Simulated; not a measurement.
# How the conductance of W/GaN/HfC changes with thickness, part 2 of 6

Aim: the conductance of W/GaN/HfC junctions as the barrier thickens. The lower electrode is W bcc(001), the upper one HfC rock salt(001); the barrier is GaN zinc blende(001) (Ga and Ga faces). In the first transport cell, after relaxation, the nearest pair of electrode and barrier is W–Ga at 2.84 Å, at a slant, at the lower face and C–Ga at 2.35 Å, at a slant, at the upper one. All share a net of side 3.17 Å, which strains the lower electrode by +0.0 %, the upper one by -3.6 % and the barrier by -1.5 %, against typed lattice constants near PBE's. The first steps treat the bulk electrodes alone.

PBE DFT, plane waves, PAW files (the session's first sound run).

So far: The starting structure; Layer spacing of the electrode, 2 atoms, electrode W bcc(001).

### 3. Layer spacing of the electrode, 4 atoms, electrode HfC rock salt(001)

System of this step: HfC. Symmetry: I4/mmm, No. 139, tetragonal system. The conventional cell has a = 3.170 Å, b = 3.170 Å, c = 4.767 Å, α = 90.00°, β = 90.00°, γ = 90.00°. Nearest to C lie 6 Hf at 2.24 to 2.38 Å. Hf has 6 C at 2.24 to 2.38 Å nearest. Farther neighbours are not listed.

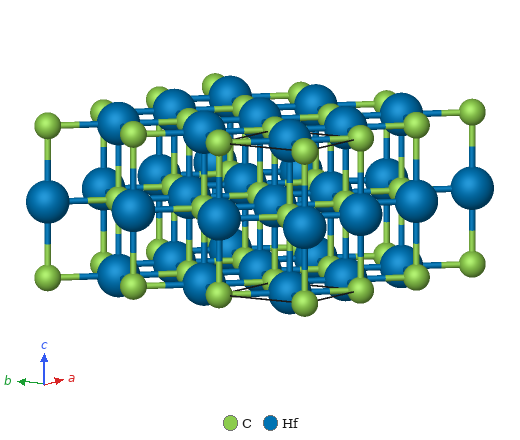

The cell of this step (carbon green, hafnium blue). 3×3×1 cells are drawn. Some periodic images of atoms are drawn too.

The electrode is held to the junction's net and relaxed along the normal; its spacing is used for the ideal lead layers.

The input, input.yaml:

```yaml
crystal:
  lattice:
    - [3.17, 0.0, 0.0]
    - [0.0, 3.17, 0.0]
    - [0.0, 0.0, 4.7668601051]
  atoms:
    - { symbol: C, position: [0.0, 0.0, 0.0] }
    - { symbol: Hf, position: [0.5, 0.5, 0.0] }
    - { symbol: C, position: [0.5, 0.5, 0.5] }
    - { symbol: Hf, position: [0.0, 0.0, 0.5] }
kpoints:
  mp_grid: { grid: [10, 10, 7] }
scf:
  occupations: { method: fermi_dirac, width: 0.1 }
  max_iter: 150
hamiltonian:
  xc: pbe
relax:
  f_tol: 0.01
  max_steps: 40
  cell: { fix: [a, b, angles] }
```

The run is started by

```console
dft run input.yaml --threads 4 --pin off --max-ram 10240MiB --backend cpu --events-out ev --progress --plain --runs-dir out
```

Numbers of over 12 decimals in the logs are rounded to 6 here.

Log:

```text
[...]
Crystal: 4 atoms, lattice volume = 47.902 Å³
Basis set: ecut = 420 eV, 951 PW (Γ), exchange–correlation on 48×48×64 points (8 copies of the dense FFT grid, shifted against one another)
Bands: 36, of which v1, the nominal top of the filled ones, is band 30 counted from 1 (29 counted from 0)
Symmetry: 32 space group operations
[...]
k-points: 84 of 700
[...]
SCF iter   1: F=—  HF=-31948.023980 eV  |F-HF|=—  |Δ(HF+E_count)|=         —  Δρ=1.46e-3  dr2=6.62e-4  ethr=1.77e-3  ⟨swp⟩=4.4  Hψ=9438  notcnv=0
[...]
SCF iter   6: F=-31948.023960 eV  HF=-31948.023960 eV  |F-HF|=1.52e-9  |Δ(HF+E_count)|=   2.52e-7  Δρ=4.98e-6  dr2=6.95e-9  ethr=1.67e-10  ⟨swp⟩=5.2  Hψ=12709  notcnv=0
SCF 1 converged in 6 iterations: F = -31948.023960 eV  dr2 = 6.95e-9
[...]
relax step   1: F+E_penalty+E_count = -31948.02396013 eV  Δ(F+E_penalty+E_count) = +0.000e0 eV  max|allowed force component| = 8.382e-29 eV/Å  Δτ_max = 0.0000 Å  P = +14.534 GPa  Ω = 47.902 Å³  fix = [a, b, alpha, beta, gamma]  reactions: a +23.895, b +23.895 GPa  (6 SCF iters, dr2 threshold 1.00e-7 eV, accepted)
Crystal: 4 atoms, lattice volume = 47.306 Å³
Basis set: ecut = 420 eV, 935 PW (Γ), exchange–correlation on 48×48×64 points (8 copies of the dense FFT grid, shifted against one another)
[...]
SCF iter   6: F=-31948.029978 eV  HF=-31948.029978 eV  |F-HF|=9.36e-9  |Δ(HF+E_count)|=   1.22e-7  Δρ=1.84e-5  dr2=8.38e-8  ethr=6.67e-10  ⟨swp⟩=4.7  Hψ=11535  notcnv=0
SCF 2 converged in 6 iterations: F = -31948.029978 eV  dr2 = 8.38e-8
relax step   2: F+E_penalty+E_count = -31948.02997844 eV  Δ(F+E_penalty+E_count) = -6.018e-3 eV  max|allowed force component| = 5.068e-29 eV/Å  Δτ_max = 0.0000 Å  P = +17.521 GPa  Ω = 47.306 Å³  energy of the carried Pulay correction = +8.967e-4 eV  fix = [a, b, alpha, beta, gamma]  reactions: a +25.497, b +25.497 GPa  (6 SCF iters, dr2 threshold 4.00e-7 eV, accepted)
Crystal: 4 atoms, lattice volume = 47.468 Å³
[...]
SCF iter   5: F=-31948.030483 eV  HF=-31948.030483 eV  |F-HF|=3.07e-8  |Δ(HF+E_count)|=   7.63e-7  Δρ=2.36e-5  dr2=1.47e-7  ethr=6.67e-10  ⟨swp⟩=4.9  Hψ=11989  notcnv=0
SCF 3 converged in 5 iterations: F = -31948.030483 eV  dr2 = 1.47e-7
relax step   3: F+E_penalty+E_count = -31948.03048264 eV  Δ(F+E_penalty+E_count) = -5.042e-4 eV  max|allowed force component| = 5.916e-30 eV/Å  Δτ_max = 0.0000 Å  P = +16.675 GPa  Ω = 47.468 Å³  energy of the carried Pulay correction = +6.508e-4 eV  fix = [a, b, alpha, beta, gamma]  reactions: a +25.052, b +25.052 GPa  (5 SCF iters, dr2 threshold 4.00e-7 eV, accepted)
[...]
relax step   4: F+E_penalty+E_count = -31948.03049652 eV  Δ(F+E_penalty+E_count) = -1.387e-5 eV  max|allowed force component| = 3.639e-29 eV/Å  Δτ_max = 0.0000 Å  P = +16.715 GPa  Ω = 47.460 Å³  energy of the carried Pulay correction = +6.626e-4 eV  fix = [a, b, alpha, beta, gamma]  reactions: a +25.074, b +25.074 GPa  (4 SCF iters, dr2 threshold 1.57e-8 eV, accepted)
[...]
SCF iter   6: F=-31948.029883 eV  HF=-31948.029883 eV  |F-HF|=7.28e-12  |Δ(HF+E_count)|=  3.64e-11  Δρ=8.11e-8  dr2=6.08e-13  ethr=1.00e-12  ⟨swp⟩=4.7  Hψ=11370  notcnv=0
SCF 5 converged in 6 iterations: F = -31948.029883 eV  dr2 = 6.08e-13
relax step   5: F+E_penalty+E_count = -31948.02988279 eV  Δ(F+E_penalty+E_count) = +6.137e-4 eV  max|allowed force component| = 2.278e-29 eV/Å  Δτ_max = 0.0000 Å  P = +16.700 GPa  Ω = 47.460 Å³  fix = [a, b, alpha, beta, gamma]  reactions: a +25.062, b +25.062 GPa  stress off target by 2.57e-2 GPa on what of the cell is left free  SCF on the basis re-selected at this cell (its energy is not comparable with the rows above)  (6 SCF iters)
basis re-selected at this cell: Δ(F+E_penalty+E_count) = +6.137e-4 eV, ΔP = -0.016 GPa vs the last step (what re-selecting the basis moved, of the pressure what is left beyond the Pulay correction that the steps carried, after the strain that the cell walked since its last selection, with what the two solves' SCF thresholds leave and, on support functions, any second-order correction that the steps lacked; it is no m [...]
SCF converged after 6 iterations
Free energy (F): -31948.029883 eV
[...]
Internal energy: -31948.009925 eV  (E = F + TS)
E sigma→0 (E₀):  -31948.019904 eV
Entropy (-TS):   -0.019958 eV (-4.990 meV/atom)
Fermi energy:    21.462327 eV
[...]
--- Stress (GPa, compression-positive) ---
       25.062138      -0.000000      -0.000000
       -0.000000      25.062138       0.000000
       -0.000000       0.000000      -0.025666
  P = ⅓ Tr σ = 16.6995 GPa (166.995 kbar)
--- Relaxed structure (4 steps of the walk, 4 accepted, 1 SCFs on fresh bases) ---
[...]
cell:  # Å, volume = 47.4603 Å³
    - [3.17, 0, 0]
    - [0, 3.17, 0]
    - [0, 0, 4.722932]
  atoms:
    - { symbol: C, position: [0, 0, 0] }
    - { symbol: Hf, position: [0.500000, 0.500000, 0] }
    - { symbol: C, position: [0.500000, 0.500000, 0.5] }
    - { symbol: Hf, position: [0, 0, 0.5] }
```

Run time: 6.9 s. Hardware: 4 threads of Arm Neoverse V2, shared host; peak memory 0.44 GiB; 25 s of CPU time.

Step by step:

| step | energy less that of the first step (eV) | largest force component (eV/Å) | pressure (GPa) | volume (Å³) |
| --- | --- | --- | --- | --- |
| 1 | 0.0000 | 0.0000 | 14.53 | 47.90 |
| 2 | -0.0060 | 0.0000 | 17.52 | 47.31 |
| 3 | -0.0065 | 0.0000 | 16.67 | 47.47 |
| 4 | -0.0065 | 0.0000 | 16.72 | 47.46 |
| 5* | -0.0059 | 0.0000 | 16.70 | 47.46 |

Relaxation steps marked * repeat the geometry before them on a plane-wave basis chosen anew for their cell, so energy and pressure can jump there.

Forces are held to the 32 operations that the run works with; a distortion that breaks them can't arise in this run.

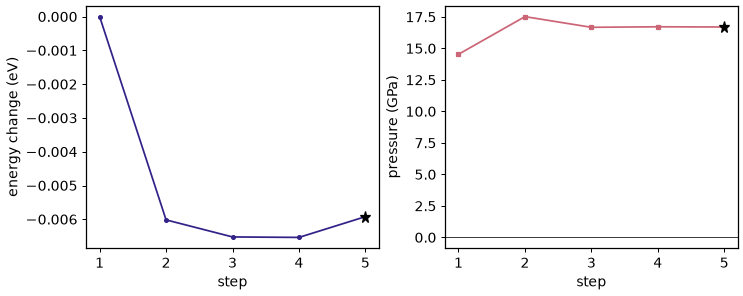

Energy and pressure along the relaxation. Stars mark steps on a basis chosen anew.

| conventional cell, symmetrised | before | after | change |
| --- | --- | --- | --- |
| a (Å) | 3.170 | 3.170 | +0.0 % |
| b (Å) | 3.170 | 3.170 | +0.0 % |
| c (Å) | 4.767 | 4.723 | -0.9 % |
| volume (Å³/atom) | 11.98 | 11.87 | -0.9 % |

The relaxed structure:

```cif
data_structure
_symmetry_space_group_name_H-M 'P 1'
_symmetry_Int_Tables_number 1
_cell_length_a 3.1700
_cell_length_b 3.1700
_cell_length_c 4.7229
_cell_angle_alpha 90.000
_cell_angle_beta 90.000
_cell_angle_gamma 90.000
_cell_volume 47.46
loop_
_atom_site_label
_atom_site_type_symbol
_atom_site_fract_x
_atom_site_fract_y
_atom_site_fract_z
_atom_site_occupancy
C1 C 0.00000 0.00000 0.00000 1
Hf2 Hf 0.50000 0.50000 0.00000 1
C3 C 0.50000 0.50000 0.50000 1
Hf4 Hf 0.00000 0.00000 0.50000 1
```

This step gave:

```yaml
free_energy: -31948.0299 eV
fermi_energy: 21.46 eV
pressure: 16.70 GPa
```

[end of part 2 of 6]

[Logs are printed without paths, hosts, clocks, repeated set-up lines and the standing remarks that a program may print on its own settings, such as how far it seeks lower states.]

[Hosts, paths, dates, database ids (printed as entryN), source tags and the programs' standing remarks are cut or masked in the printed files.]
